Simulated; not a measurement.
Run report: BPH5ClO, molecular dynamics (part 1 of 3)

The run: molecular dynamics of BPH5ClO. Method and program: RKS revPBE-D4/6-31G*.

It belongs to a series of runs on one base structure; here: dynamics from the highest image of the converged band. Figures and captions count atoms from 1; the log counts them from 0 in places.

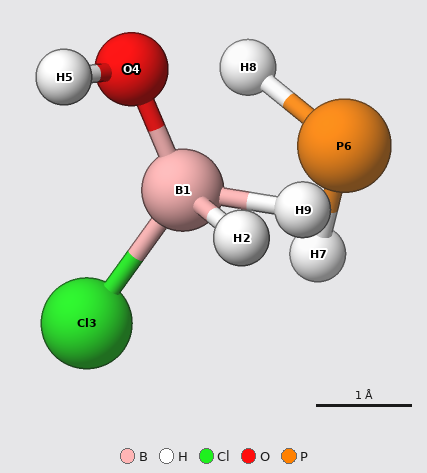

Fig. 1: The structure as given in the input (ball-and-stick view, seen at a tilt; atoms are numbered from 1 in the order of the input). Bond lengths as drawn: B–Cl 1.83 Å, B–H 1.31 to 1.33 Å, B–O 1.41 Å, H–O 0.98 Å and H–P 1.43 Å.

**Input file**
```yaml
crystal:
  periodic: [false, false, false]
  atoms:
    - { symbol: B, position_ang: [0.119369, 0.249459, 0.259601] }
    - { symbol: H, position_ang: [-0.136392, -0.44445, 1.368917] }
    - { symbol: Cl, position_ang: [1.671016, -0.500033, -0.350172] }
    - { symbol: O, position_ang: [-1.028513, 0.386939, -0.54281] }
    - { symbol: H, position_ang: [-1.298773, -0.492539, -0.873754] }
    - { symbol: P, position_ang: [0.402787, 2.301665, 1.049169] }
    - { symbol: H, position_ang: [1.821028, 2.208878, 0.891851] }
    - { symbol: H, position_ang: [0.139047, 2.590872, -0.325819] }
    - { symbol: H, position_ang: [0.029732, 0.58301, 1.525416] }
basis:
  gaussian: { orbitals: "6-31G*" }
hamiltonian:
  xc: revpbe
  dispersion: d4
md:
  timestep: 0.5
  n_steps: 200
  ensemble: nve
  temperature: 100.0
  initial_velocities: maxwell_boltzmann
  seed: 8694
```

Launch command:
```bash
dft run input.yaml --threads 1 --pin off --max-ram 2048MiB --backend cpu --events-out ev --progress --plain --runs-dir out
```

**Output**
```
Engine: dft, aarch64-unknown-linux-gnu
Functional definition: revPBE
  parameter kappa = 1.245
  parameter beta = 0.06672455060314922
  exchange = pbe_x(kappa = kappa, mu = beta*pi^2/3)
  correlation = pbe_c(beta = beta)
945 factors; their error is unknown
mean field evaluation 1: about -24605.6744 eV, gradient 4.9e1 eV
mean field evaluation 2: about -24585.2262 eV, gradient 1.1e2 eV
mean field evaluation 4: about -24610.0017 eV, gradient 4.7e0 eV
mean field evaluation 8: about -24610.0240 eV, gradient 2.0e-1 eV
mean field evaluation 16: about -24610.0241 eV, gradient 1.7e-5 eV
mean field -24610.02407551 eV, -904.4017035016 hartree, gradient 1.7e-5 eV, S^2 0.000000; 0 other end points of the search recorded, 0 dependent functions left out
the calculation of the forces begins
reference -24610.02411218 eV, -904.4017048493 hartree; 25, 25 occupied and 53, 53 virtual orbitals, 945 factors
md step     0: t =     0.00 fs  T =   100.0 K  F+E_penalty+E_count = -24610.64942203 eV  E_kin = 0.090482 eV  conserved = -24610.55894003 eV  (27 SCF iters)
these checks for a lower state are left out or cut short: starts, cluster_reference, orbital_swaps, neighbouring_geometries, increment
945 factors; their error is unknown
mean field -24610.02287268 eV, -904.4016592982 hartree, gradient 2.5e-5 eV, S^2 0.000000; 0 other end points of the search recorded, 0 dependent functions left out
the calculation of the forces begins
reference -24610.02290935 eV, -904.4016606460 hartree; 25, 25 occupied and 53, 53 virtual orbitals, 945 factors
md step     1: t =     0.50 fs  T =    98.8 K  F+E_penalty+E_count = -24610.64834405 eV  E_kin = 0.089422 eV  conserved = -24610.55892212 eV  (30 SCF iters, 3 dispersion substeps)
[... from here on the SCF iterations and repeated set-up lines of each step are left out, up to the last step ...]
md step     2: t =     1.00 fs  T =    95.4 K  F+E_penalty+E_count = -24610.64522428 eV  E_kin = 0.086344 eV  conserved = -24610.55888001 eV  (30 SCF iters, 3 dispersion substeps)
md step     3: t =     1.50 fs  T =    90.5 K  F+E_penalty+E_count = -24610.64071427 eV  E_kin = 0.081885 eV  conserved = -24610.55882942 eV  (30 SCF iters, 3 dispersion substeps)
md step     4: t =     2.00 fs  T =    84.9 K  F+E_penalty+E_count = -24610.63560252 eV  E_kin = 0.076816 eV  conserved = -24610.55878663 eV  (30 SCF iters, 3 dispersion substeps)
md step     5: t =     2.50 fs  T =    79.3 K  F+E_penalty+E_count = -24610.63055918 eV  E_kin = 0.071796 eV  conserved = -24610.55876320 eV  (29 SCF iters, 3 dispersion substeps)
md step     6: t =     3.00 fs  T =    74.3 K  F+E_penalty+E_count = -24610.62595326 eV  E_kin = 0.067190 eV  conserved = -24610.55876335 eV  (30 SCF iters, 3 dispersion substeps)
md step     7: t =     3.50 fs  T =    69.6 K  F+E_penalty+E_count = -24610.62179038 eV  E_kin = 0.063009 eV  conserved = -24610.55878131 eV  (32 SCF iters, 3 dispersion substeps)
md step     8: t =     4.00 fs  T =    65.2 K  F+E_penalty+E_count = -24610.61779117 eV  E_kin = 0.058985 eV  conserved = -24610.55880575 eV  (31 SCF iters, 3 dispersion substeps)
md step     9: t =     4.50 fs  T =    60.5 K  F+E_penalty+E_count = -24610.61357535 eV  E_kin = 0.054753 eV  conserved = -24610.55882265 eV  (32 SCF iters, 3 dispersion substeps)
md step    10: t =     5.00 fs  T =    55.3 K  F+E_penalty+E_count = -24610.60888889 eV  E_kin = 0.050069 eV  conserved = -24610.55882008 eV  (32 SCF iters, 3 dispersion substeps)
md step    11: t =     5.50 fs  T =    49.7 K  F+E_penalty+E_count = -24610.60378236 eV  E_kin = 0.044987 eV  conserved = -24610.55879556 eV  (32 SCF iters, 3 dispersion substeps)
md step    12: t =     6.00 fs  T =    44.1 K  F+E_penalty+E_count = -24610.59864371 eV  E_kin = 0.039885 eV  conserved = -24610.55875838 eV  (32 SCF iters, 3 dispersion substeps)
md step    13: t =     6.50 fs  T =    39.0 K  F+E_penalty+E_count = -24610.59405191 eV  E_kin = 0.035326 eV  conserved = -24610.55872572 eV  (22 SCF iters, 3 dispersion substeps)
md step    14: t =     7.00 fs  T =    35.1 K  F+E_penalty+E_count = -24610.59051276 eV  E_kin = 0.031800 eV  conserved = -24610.55871302 eV  (23 SCF iters, 3 dispersion substeps)
md step    15: t =     7.50 fs  T =    32.6 K  F+E_penalty+E_count = -24610.58822210 eV  E_kin = 0.029497 eV  conserved = -24610.55872531 eV  (23 SCF iters, 3 dispersion substeps)
md step    16: t =     8.00 fs  T =    31.2 K  F+E_penalty+E_count = -24610.58699532 eV  E_kin = 0.028243 eV  conserved = -24610.55875270 eV  (23 SCF iters, 3 dispersion substeps)
md step    17: t =     8.50 fs  T =    30.5 K  F+E_penalty+E_count = -24610.58641065 eV  E_kin = 0.027632 eV  conserved = -24610.55877819 eV  (23 SCF iters, 3 dispersion substeps)
md step    18: t =     9.00 fs  T =    30.2 K  F+E_penalty+E_count = -24610.58607023 eV  E_kin = 0.027283 eV  conserved = -24610.55878715 eV  (28 SCF iters, 3 dispersion substeps)
md step    19: t =     9.50 fs  T =    29.9 K  F+E_penalty+E_count = -24610.58582803 eV  E_kin = 0.027053 eV  conserved = -24610.55877471 eV  (31 SCF iters, 3 dispersion substeps)
md step    20: t =    10.00 fs  T =    30.0 K  F+E_penalty+E_count = -24610.58586800 eV  E_kin = 0.027121 eV  conserved = -24610.55874699 eV  (31 SCF iters, 3 dispersion substeps)
md step    21: t =    10.50 fs  T =    30.8 K  F+E_penalty+E_count = -24610.58661176 eV  E_kin = 0.027894 eV  conserved = -24610.55871736 eV  (22 SCF iters, 3 dispersion substeps)
md step    22: t =    11.00 fs  T =    33.0 K  F+E_penalty+E_count = -24610.58851571 eV  E_kin = 0.029816 eV  conserved = -24610.55869948 eV  (22 SCF iters, 3 dispersion substeps)
md step    23: t =    11.50 fs  T =    36.6 K  F+E_penalty+E_count = -24610.59185500 eV  E_kin = 0.033152 eV  conserved = -24610.55870274 eV  (22 SCF iters, 3 dispersion substeps)
md step    24: t =    12.00 fs  T =    41.8 K  F+E_penalty+E_count = -24610.59657457 eV  E_kin = 0.037846 eV  conserved = -24610.55872904 eV  (23 SCF iters, 3 dispersion substeps)
md step    25: t =    12.50 fs  T =    48.1 K  F+E_penalty+E_count = -24610.60225829 eV  E_kin = 0.043486 eV  conserved = -24610.55877223 eV  (23 SCF iters, 3 dispersion substeps)
md step    26: t =    13.00 fs  T =    54.6 K  F+E_penalty+E_count = -24610.60822786 eV  E_kin = 0.049409 eV  conserved = -24610.55881933 eV  (31 SCF iters, 3 dispersion substeps)
md step    27: t =    13.50 fs  T =    60.7 K  F+E_penalty+E_count = -24610.61374845 eV  E_kin = 0.054894 eV  conserved = -24610.55885426 eV  (31 SCF iters, 3 dispersion substeps)
md step    28: t =    14.00 fs  T =    65.7 K  F+E_penalty+E_count = -24610.61828013 eV  E_kin = 0.059417 eV  conserved = -24610.55886362 eV  (31 SCF iters, 3 dispersion substeps)
md step    29: t =    14.50 fs  T =    69.5 K  F+E_penalty+E_count = -24610.62168445 eV  E_kin = 0.062841 eV  conserved = -24610.55884301 eV  (32 SCF iters, 3 dispersion substeps)
md step    30: t =    15.00 fs  T =    72.4 K  F+E_penalty+E_count = -24610.62428892 eV  E_kin = 0.065489 eV  conserved = -24610.55880026 eV  (31 SCF iters, 3 dispersion substeps)
md step    31: t =    15.50 fs  T =    75.2 K  F+E_penalty+E_count = -24610.62675797 eV  E_kin = 0.068004 eV  conserved = -24610.55875431 eV  (32 SCF iters, 3 dispersion substeps)
md step    32: t =    16.00 fs  T =    78.6 K  F+E_penalty+E_count = -24610.62980418 eV  E_kin = 0.071079 eV  conserved = -24610.55872490 eV  (30 SCF iters, 3 dispersion substeps)
md step    33: t =    16.50 fs  T =    83.1 K  F+E_penalty+E_count = -24610.63388193 eV  E_kin = 0.075159 eV  conserved = -24610.55872273 eV  (28 SCF iters, 3 dispersion substeps)
md step    34: t =    17.00 fs  T =    88.7 K  F+E_penalty+E_count = -24610.63902545 eV  E_kin = 0.080283 eV  conserved = -24610.55874294 eV  (30 SCF iters, 3 dispersion substeps)
md step    35: t =    17.50 fs  T =    95.2 K  F+E_penalty+E_count = -24610.64492162 eV  E_kin = 0.086153 eV  conserved = -24610.55876883 eV  (30 SCF iters, 3 dispersion substeps)
md step    36: t =    18.00 fs  T =   102.1 K  F+E_penalty+E_count = -24610.65116415 eV  E_kin = 0.092382 eV  conserved = -24610.55878189 eV  (30 SCF iters, 3 dispersion substeps)
md step    37: t =    18.50 fs  T =   109.2 K  F+E_penalty+E_count = -24610.65753732 eV  E_kin = 0.098766 eV  conserved = -24610.55877177 eV  (30 SCF iters, 3 dispersion substeps)
md step    38: t =    19.00 fs  T =   116.5 K  F+E_penalty+E_count = -24610.66418098 eV  E_kin = 0.105441 eV  conserved = -24610.55873956 eV  (28 SCF iters, 3 dispersion substeps)
md step    39: t =    19.50 fs  T =   124.8 K  F+E_penalty+E_count = -24610.67157810 eV  E_kin = 0.112882 eV  conserved = -24610.55869595 eV  (29 SCF iters, 3 dispersion substeps)
md step    40: t =    20.00 fs  T =   134.5 K  F+E_penalty+E_count = -24610.68039671 eV  E_kin = 0.121742 eV  conserved = -24610.55865467 eV  (29 SCF iters, 3 dispersion substeps)
md step    41: t =    20.50 fs  T =   146.6 K  F+E_penalty+E_count = -24610.69127723 eV  E_kin = 0.132648 eV  conserved = -24610.55862911 eV  (29 SCF iters, 3 dispersion substeps)
md step    42: t =    21.00 fs  T =   161.4 K  F+E_penalty+E_count = -24610.70464366 eV  E_kin = 0.146018 eV  conserved = -24610.55862599 eV  (29 SCF iters, 3 dispersion substeps)
md step    43: t =    21.50 fs  T =   179.0 K  F+E_penalty+E_count = -24610.72060400 eV  E_kin = 0.161958 eV  conserved = -24610.55864604 eV  (30 SCF iters, 3 dispersion substeps)
md step    44: t =    22.00 fs  T =   199.2 K  F+E_penalty+E_count = -24610.73895094 eV  E_kin = 0.180268 eV  conserved = -24610.55868266 eV  (30 SCF iters, 3 dispersion substeps)
md step    45: t =    22.50 fs  T =   221.6 K  F+E_penalty+E_count = -24610.75927146 eV  E_kin = 0.200548 eV  conserved = -24610.55872350 eV  (29 SCF iters, 3 dispersion substeps)
md step    46: t =    23.00 fs  T =   245.8 K  F+E_penalty+E_count = -24610.78118138 eV  E_kin = 0.222430 eV  conserved = -24610.55875185 eV  (28 SCF iters, 3 dispersion substeps)
md step    47: t =    23.50 fs  T =   271.9 K  F+E_penalty+E_count = -24610.80473734 eV  E_kin = 0.245990 eV  conserved = -24610.55874731 eV  (28 SCF iters, 3 dispersion substeps)
md step    48: t =    24.00 fs  T =   300.8 K  F+E_penalty+E_count = -24610.83090300 eV  E_kin = 0.272196 eV  conserved = -24610.55870661 eV  (28 SCF iters, 3 dispersion substeps)
md step    49: t =    24.50 fs  T =   333.4 K  F+E_penalty+E_count = -24610.86031671 eV  E_kin = 0.301637 eV  conserved = -24610.55868006 eV  (29 SCF iters, 3 dispersion substeps)
md step    50: t =    25.00 fs  T =   367.9 K  F+E_penalty+E_count = -24610.89151089 eV  E_kin = 0.332887 eV  conserved = -24610.55862409 eV  (29 SCF iters, 3 dispersion substeps)
md step    51: t =    25.50 fs  T =   405.5 K  F+E_penalty+E_count = -24610.92545093 eV  E_kin = 0.366888 eV  conserved = -24610.55856312 eV  (29 SCF iters, 3 dispersion substeps)
md step    52: t =    26.00 fs  T =   448.3 K  F+E_penalty+E_count = -24610.96414682 eV  E_kin = 0.405595 eV  conserved = -24610.55855145 eV  (28 SCF iters, 3 dispersion substeps)
md step    53: t =    26.50 fs  T =   496.8 K  F+E_penalty+E_count = -24611.00813535 eV  E_kin = 0.449524 eV  conserved = -24610.55861104 eV  (29 SCF iters, 3 dispersion substeps)
md step    54: t =    27.00 fs  T =   550.2 K  F+E_penalty+E_count = -24611.05654556 eV  E_kin = 0.497817 eV  conserved = -24610.55872890 eV  (28 SCF iters, 3 dispersion substeps)
md step    55: t =    27.50 fs  T =   606.4 K  F+E_penalty+E_count = -24611.10755559 eV  E_kin = 0.548700 eV  conserved = -24610.55885578 eV  (28 SCF iters, 3 dispersion substeps)
md step    56: t =    28.00 fs  T =   663.5 K  F+E_penalty+E_count = -24611.15923621 eV  E_kin = 0.600306 eV  conserved = -24610.55893034 eV  (29 SCF iters, 3 dispersion substeps)
md step    57: t =    28.50 fs  T =   720.1 K  F+E_penalty+E_count = -24611.21049517 eV  E_kin = 0.651574 eV  conserved = -24610.55892089 eV  (30 SCF iters, 3 dispersion substeps)
md step    58: t =    29.00 fs  T =   776.6 K  F+E_penalty+E_count = -24611.26150807 eV  E_kin = 0.702666 eV  conserved = -24610.55884167 eV  (26 SCF iters, 3 dispersion substeps)
md step    59: t =    29.50 fs  T =   834.0 K  F+E_penalty+E_count = -24611.31338753 eV  E_kin = 0.754646 eV  conserved = -24610.55874145 eV  (28 SCF iters, 3 dispersion substeps)
md step    60: t =    30.00 fs  T =   893.8 K  F+E_penalty+E_count = -24611.36743147 eV  E_kin = 0.808759 eV  conserved = -24610.55867272 eV  (29 SCF iters, 3 dispersion substeps)
md step    61: t =    30.50 fs  T =   956.9 K  F+E_penalty+E_count = -24611.42447175 eV  E_kin = 0.865799 eV  conserved = -24610.55867266 eV  (29 SCF iters, 3 dispersion substeps)
md step    62: t =    31.00 fs  T =  1023.1 K  F+E_penalty+E_count = -24611.48447092 eV  E_kin = 0.925714 eV  conserved = -24610.55875724 eV  (29 SCF iters, 3 dispersion substeps)
md step    63: t =    31.50 fs  T =  1091.2 K  F+E_penalty+E_count = -24611.54629180 eV  E_kin = 0.987378 eV  conserved = -24610.55891357 eV  (29 SCF iters, 3 dispersion substeps)
md step    64: t =    32.00 fs  T =  1159.0 K  F+E_penalty+E_count = -24611.60778530 eV  E_kin = 1.048695 eV  conserved = -24610.55909056 eV  (29 SCF iters, 3 dispersion substeps)
md step    65: t =    32.50 fs  T =  1223.8 K  F+E_penalty+E_count = -24611.66649174 eV  E_kin = 1.107286 eV  conserved = -24610.55920535 eV  (29 SCF iters, 3 dispersion substeps)
md step    66: t =    33.00 fs  T =  1283.9 K  F+E_penalty+E_count = -24611.72087939 eV  E_kin = 1.161692 eV  conserved = -24610.55918763 eV  (28 SCF iters, 3 dispersion substeps)
md step    67: t =    33.50 fs  T =  1339.9 K  F+E_penalty+E_count = -24611.77139671 eV  E_kin = 1.212354 eV  conserved = -24610.55904269 eV  (29 SCF iters, 3 dispersion substeps)
md step    68: t =    34.00 fs  T =  1394.2 K  F+E_penalty+E_count = -24611.82034033 eV  E_kin = 1.261458 eV  conserved = -24610.55888231 eV  (28 SCF iters, 3 dispersion substeps)
md step    69: t =    34.50 fs  T =  1449.2 K  F+E_penalty+E_count = -24611.87015844 eV  E_kin = 1.311303 eV  conserved = -24610.55885496 eV  (29 SCF iters, 3 dispersion substeps)
md step    70: t =    35.00 fs  T =  1505.5 K  F+E_penalty+E_count = -24611.92126146 eV  E_kin = 1.362248 eV  conserved = -24610.55901383 eV  (29 SCF iters, 5 dispersion substeps)
md step    71: t =    35.50 fs  T =  1560.5 K  F+E_penalty+E_count = -24611.97126829 eV  E_kin = 1.412009 eV  conserved = -24610.55925913 eV  (29 SCF iters, 5 dispersion substeps)
md step    72: t =    36.00 fs  T =  1610.3 K  F+E_penalty+E_count = -24612.01649038 eV  E_kin = 1.457061 eV  conserved = -24610.55942893 eV  (29 SCF iters, 5 dispersion substeps)
md step    73: t =    36.50 fs  T =  1652.2 K  F+E_penalty+E_count = -24612.05434739 eV  E_kin = 1.494915 eV  conserved = -24610.55943282 eV  (29 SCF iters, 5 dispersion substeps)
md step    74: t =    37.00 fs  T =  1685.9 K  F+E_penalty+E_count = -24612.08476791 eV  E_kin = 1.525472 eV  conserved = -24610.55929619 eV  (29 SCF iters, 5 dispersion substeps)
md step    75: t =    37.50 fs  T =  1713.9 K  F+E_penalty+E_count = -24612.10985322 eV  E_kin = 1.550741 eV  conserved = -24610.55911231 eV  (30 SCF iters, 5 dispersion substeps)
md step    76: t =    38.00 fs  T =  1739.0 K  F+E_penalty+E_count = -24612.13245861 eV  E_kin = 1.573481 eV  conserved = -24610.55897712 eV  (29 SCF iters, 5 dispersion substeps)
md step    77: t =    38.50 fs  T =  1763.6 K  F+E_penalty+E_count = -24612.15470556 eV  E_kin = 1.595756 eV  conserved = -24610.55894972 eV  (29 SCF iters, 5 dispersion substeps)
md step    78: t =    39.00 fs  T =  1788.2 K  F+E_penalty+E_count = -24612.17704827 eV  E_kin = 1.618007 eV  conserved = -24610.55904106 eV  (30 SCF iters, 5 dispersion substeps)
md step    79: t =    39.50 fs  T =  1811.3 K  F+E_penalty+E_count = -24612.19809546 eV  E_kin = 1.638887 eV  conserved = -24610.55920880 eV  (30 SCF iters, 5 dispersion substeps)
md step    80: t =    40.00 fs  T =  1830.1 K  F+E_penalty+E_count = -24612.21527105 eV  E_kin = 1.655909 eV  conserved = -24610.55936246 eV  (30 SCF iters, 5 dispersion substeps)
md step    81: t =    40.50 fs  T =  1842.2 K  F+E_penalty+E_count = -24612.22621801 eV  E_kin = 1.666816 eV  conserved = -24610.55940165 eV  (30 SCF iters, 5 dispersion substeps)
md step    82: t =    41.00 fs  T =  1846.8 K  F+E_penalty+E_count = -24612.23033056 eV  E_kin = 1.671045 eV  conserved = -24610.55928524 eV  (30 SCF iters, 5 dispersion substeps)
md step    83: t =    41.50 fs  T =  1846.0 K  F+E_penalty+E_count = -24612.22934797 eV  E_kin = 1.670265 eV  conserved = -24610.55908338 eV  (30 SCF iters, 5 dispersion substeps)
md step    84: t =    42.00 fs  T =  1842.7 K  F+E_penalty+E_count = -24612.22627710 eV  E_kin = 1.667336 eV  conserved = -24610.55894092 eV  (30 SCF iters, 5 dispersion substeps)
md step    85: t =    42.50 fs  T =  1839.4 K  F+E_penalty+E_count = -24612.22323614 eV  E_kin = 1.664281 eV  conserved = -24610.55895507 eV  (29 SCF iters, 5 dispersion substeps)
md step    86: t =    43.00 fs  T =  1835.7 K  F+E_penalty+E_count = -24612.22002543 eV  E_kin = 1.660941 eV  conserved = -24610.55908475 eV  (29 SCF iters, 5 dispersion substeps)
md step    87: t =    43.50 fs  T =  1829.7 K  F+E_penalty+E_count = -24612.21471826 eV  E_kin = 1.655519 eV  conserved = -24610.55919960 eV  (30 SCF iters, 5 dispersion substeps)
md step    88: t =    44.00 fs  T =  1819.6 K  F+E_penalty+E_count = -24612.20557648 eV  E_kin = 1.646372 eV  conserved = -24610.55920477 eV  (29 SCF iters, 5 dispersion substeps)
md step    89: t =    44.50 fs  T =  1805.2 K  F+E_penalty+E_count = -24612.19249649 eV  E_kin = 1.633395 eV  conserved = -24610.55910115 eV  (30 SCF iters, 5 dispersion substeps)
md step    90: t =    45.00 fs  T =  1788.3 K  F+E_penalty+E_count = -24612.17704248 eV  E_kin = 1.618087 eV  conserved = -24610.55895535 eV  (29 SCF iters, 5 dispersion substeps)
md step    91: t =    45.50 fs  T =  1771.2 K  F+E_penalty+E_count = -24612.16145497 eV  E_kin = 1.602613 eV  conserved = -24610.55884152 eV  (29 SCF iters, 5 dispersion substeps)
md step    92: t =    46.00 fs  T =  1755.8 K  F+E_penalty+E_count = -24612.14749508 eV  E_kin = 1.588688 eV  conserved = -24610.55880704 eV  (30 SCF iters, 5 dispersion substeps)
md step    93: t =    46.50 fs  T =  1742.7 K  F+E_penalty+E_count = -24612.13568422 eV  E_kin = 1.576821 eV  conserved = -24610.55886294 eV  (30 SCF iters, 5 dispersion substeps)
md step    94: t =    47.00 fs  T =  1730.9 K  F+E_penalty+E_count = -24612.12512959 eV  E_kin = 1.566151 eV  conserved = -24610.55897900 eV  (29 SCF iters, 5 dispersion substeps)
md step    95: t =    47.50 fs  T =  1718.5 K  F+E_penalty+E_count = -24612.11399960 eV  E_kin = 1.554911 eV  conserved = -24610.55908898 eV  (30 SCF iters, 5 dispersion substeps)
md step    96: t =    48.00 fs  T =  1703.6 K  F+E_penalty+E_count = -24612.10057830 eV  E_kin = 1.541466 eV  conserved = -24610.55911262 eV  (28 SCF iters, 5 dispersion substeps)
md step    97: t =    48.50 fs  T =  1686.0 K  F+E_penalty+E_count = -24612.08449935 eV  E_kin = 1.525490 eV  conserved = -24610.55900984 eV  (30 SCF iters, 5 dispersion substeps)
md step    98: t =    49.00 fs  T =  1667.2 K  F+E_penalty+E_count = -24612.06731054 eV  E_kin = 1.508475 eV  conserved = -24610.55883555 eV  (30 SCF iters, 5 dispersion substeps)
md step    99: t =    49.50 fs  T =  1649.9 K  F+E_penalty+E_count = -24612.05159506 eV  E_kin = 1.492871 eV  conserved = -24610.55872361 eV  (30 SCF iters, 5 dispersion substeps)
md step   100: t =    50.00 fs  T =  1635.9 K  F+E_penalty+E_count = -24612.03897381 eV  E_kin = 1.480200 eV  conserved = -24610.55877353 eV  (30 SCF iters, 5 dispersion substeps)
md step   101: t =    50.50 fs  T =  1624.3 K  F+E_penalty+E_count = -24612.02866387 eV  E_kin = 1.469718 eV  conserved = -24610.55894574 eV  (30 SCF iters, 5 dispersion substeps)
md step   102: t =    51.00 fs  T =  1612.4 K  F+E_penalty+E_count = -24612.01806075 eV  E_kin = 1.458962 eV  conserved = -24610.55909826 eV  (29 SCF iters, 5 dispersion substeps)
```

Timing: the revPBE-D4/6-31G* dynamics run behind this (9 atoms in its input) took 8.7 min (wall time) on one thread of Arm Neoverse V1, with a peak memory of 0.12 GiB. The host was shared with other jobs. The program was a development build.
